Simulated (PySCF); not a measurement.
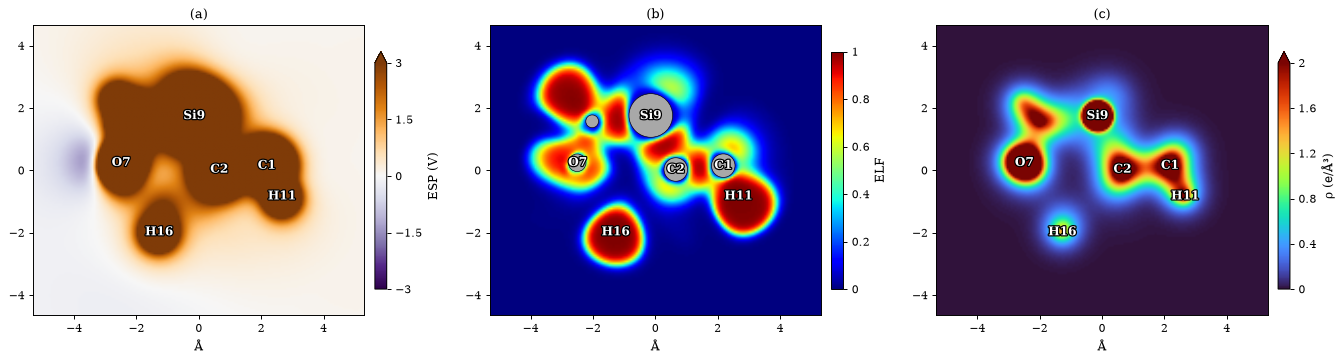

The picture shows: C$_{6}$H$_{13}$ClOSi. (a) molecular electrostatic potential; (b) electron localisation function; (c) electron density on the plane of atoms C1, C2 and Si9. Grey discs cover the atomic cores in the ELF map.

Geometry: GFN2-xTB.

Computed with PBE0/pcSseg-1, SCF density, gas phase, non-relativistic (PySCF).

```xyz
22

C    -2.2250   -1.3011   -0.4135
C    -0.9283   -0.4957   -0.4927
C     0.2261   -1.3377    0.0684
C     1.6035   -0.8400   -0.3460
Cl    2.8135   -2.0348    0.2229
C     2.0136    0.5315    0.2025
O     1.4727    1.5797   -0.5614
C     0.3864    2.2744    0.0326
Si   -1.1310    1.1674    0.4210
H    -3.0504   -0.7395   -0.8430
H    -2.1322   -2.2412   -0.9551
H    -2.4717   -1.5285    0.6211
H    -0.7169   -0.3057   -1.5509
H     0.1240   -2.3638   -0.2984
H     0.1697   -1.3774    1.1596
H     1.6914   -0.8144   -1.4362
H     3.1043    0.6215    0.1274
H     1.7340    0.6178    1.2585
H     0.1270    3.0388   -0.7009
H     0.7367    2.8011    0.9304
H    -1.2095    0.9136    1.8675
H    -2.3485    1.8533   -0.0196
```

> What does the map show?

- Atoms in the plane: C, O, Si and H.
- C–C (1.53 Å): ρ is about 1.6 e/Å³ halfway; the ELF peaks at about 0.95 between the atoms (localised, covalent bonding).
- C–Si (1.91 Å): the density is about 0.92 e/Å³ at the midpoint; the ELF peaks at about 0.95 between the atoms; a shared electron pair.
- C–H (1.09 Å): ρ is about 2 e/Å³ halfway; the ELF climbs to about 1 towards the hydrogen, as it does in any bond to H (a covalent bond by its length).
- The ELF also peaks beside O7, away from the bonds: lone-pair regions.
- Outside the dense part of the molecule the potential is most negative (−1.3 V) near O7.

Cost: the PBE0/pcSseg-1 NMR shielding run behind this (22 atoms in its input) took 80 s of wall time on one thread of Arm Neoverse V1, with a peak memory of 1.1 GiB. The host was shared, so the time is rough.
